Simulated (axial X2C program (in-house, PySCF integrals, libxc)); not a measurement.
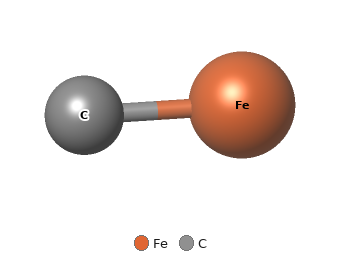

Figure 1. The molecule at the reference distance of 1.686 Å.

Run report: FeC⁻, relativistic diatomic calculation

FeC⁻, single determinant with M_S = 1/2 and |Λ| = 2. Computed at this level: PBE0, spin-free X2C-1e, Fe dyall-acv3z, C dyall-av3z (cores contracted) (axial X2C program (in-house, PySCF integrals, libxc)).

## Results in brief

```tsv
quantity	value
outcome	converged; a filled level lies above zero
bond length rₑ	1.685 Å
ωₑ	560.9 cm⁻¹
energy at the minimum	−1310.40769 hartree
depth below the fragments	2.99 eV
largest ⟨S²⟩ along the curve	2.57
hardware	1 thread of Arm Neoverse V1, 24 GiB of memory available, shared host
wall time	7.6 s
peak memory	0.83 GiB
```

## Remarks

The highest filled level (PBE0, up to 0.36 eV) lies above zero. That is common for anions, where the functional's self-interaction leaves the outer electrons unbound; only the finite basis holds them, so such levels depend on it. ⟨S²⟩ reaches 2.57 where a pure state of this multiplicity has 0.75, so the determinant is spin-contaminated. Caveats: 5 of the 10 points asked for were kept.

## The input
```
{"zs": [26, 6], "q": -1, "bas": ["dyall-acv3z", "dyall-av3z"], "levels": ["PBE0", "HF", "B3LYP"], "cc": true, "r0": 1.76, "thr": -2.0, "nmax": 90, "npts": 10, "nst": 2, "ntry": 6}
```

The line is the task of a batch: nuclear charges, charge, bases, the levels to run, a first guess of the distance and further settings. This report covers PBE0 without spin-orbit coupling. The log is that of the reference distance 1.686 Å, started from orbitals converged before.

Launched within a batch (the task file carries these settings):
```bash
python <driver script> task.json out
```

## Log
```
spin-free X2C-1e  PBE0
basis functions 182  fitting functions 958  grid points 5073
iter        total energy     max residual
   1      -1310.407690719     3.81e-05
   2      -1310.407690742     3.70e-05
   3      -1310.407690763     3.92e-05
   4      -1310.407690785     1.73e-05
   5      -1310.407690792     2.24e-05
   6      -1310.407690796     3.30e-06
converged
one-electron -1912.92630526  Coulomb 614.93933865  exact exchange -14.99217431  xc functional -46.39156584  nuclear repulsion 48.96301596
```

## The points of the curve

```tsv
R (Å)	E (hartree)	dipole (D; origin at the first atom, positive when the second is positive)	highest filled (eV)	lowest empty (eV)
1.585	−1310.405201	−1.30	0.36	1.86
1.635	−1310.407131	−1.65	0.33	1.86
1.686	−1310.407691	−1.93	0.32	1.86
1.745	−1310.407006	−2.19	0.31	1.85
1.804	−1310.405216	−2.40	0.30	1.85
```

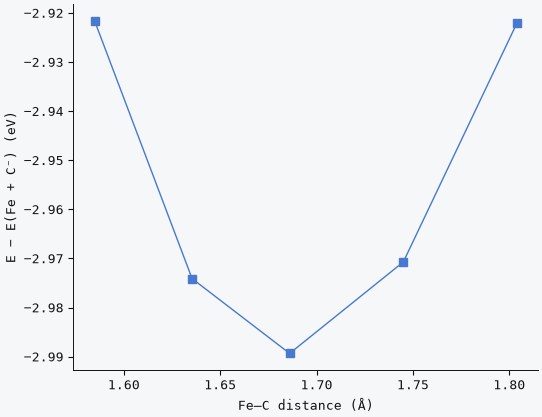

Figure 2. Energy at 5 bond lengths, for one set of occupations held fixed; the line joins the points. A polynomial of degree 3 through 5 points gives rₑ = 1.685 Å, ωₑ = 560.9 cm⁻¹ and Bₑ = 0.6009 cm⁻¹. The minimum lies 2.99 eV below Fe + C⁻, each computed as one determinant at the same level.

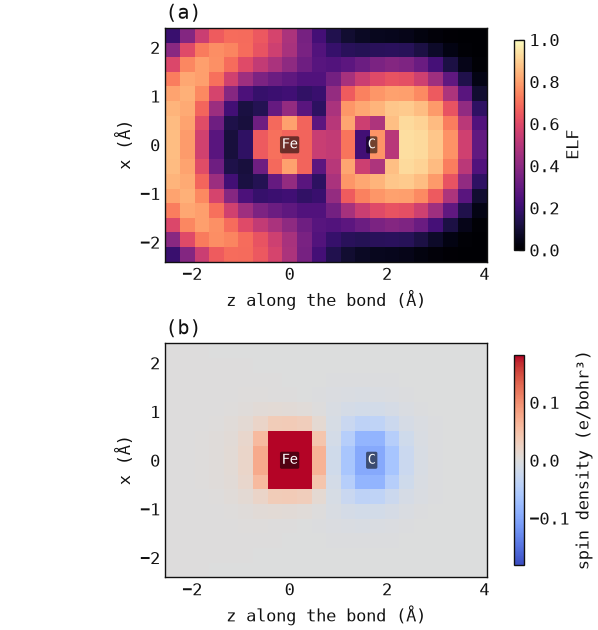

Figure 3. (a) electron localisation function; (b) spin density, in a plane that holds the axis, at 1.69 Å, on points 0.3 Å apart (one half computed, the other mirrored); the structure near the nuclei is finer than these points.

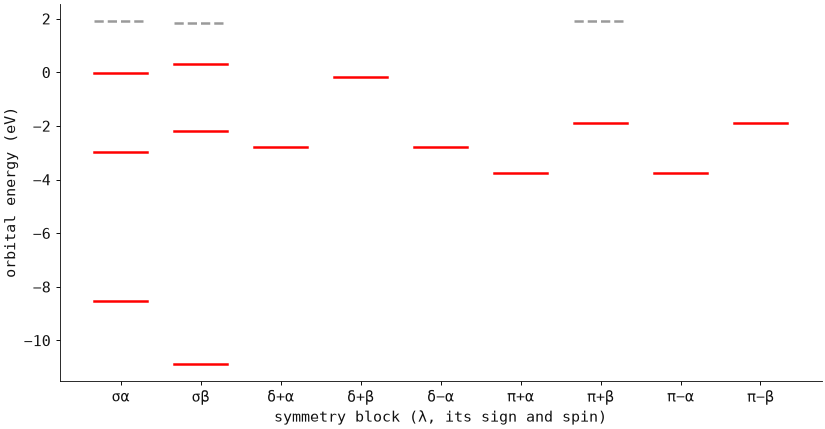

Figure 4. Orbital energies near the frontier at 1.69 Å, filled (solid) and empty (dashed); a label such as π−α means λ = −1 and α spin. The highest filled orbital (σβ; 49 % Fe s, 20 % Fe d) lies at 0.32 eV, the lowest empty one (σβ; 96 % Fe p) at 1.86 eV. A filled level above zero is held only by the finite basis .
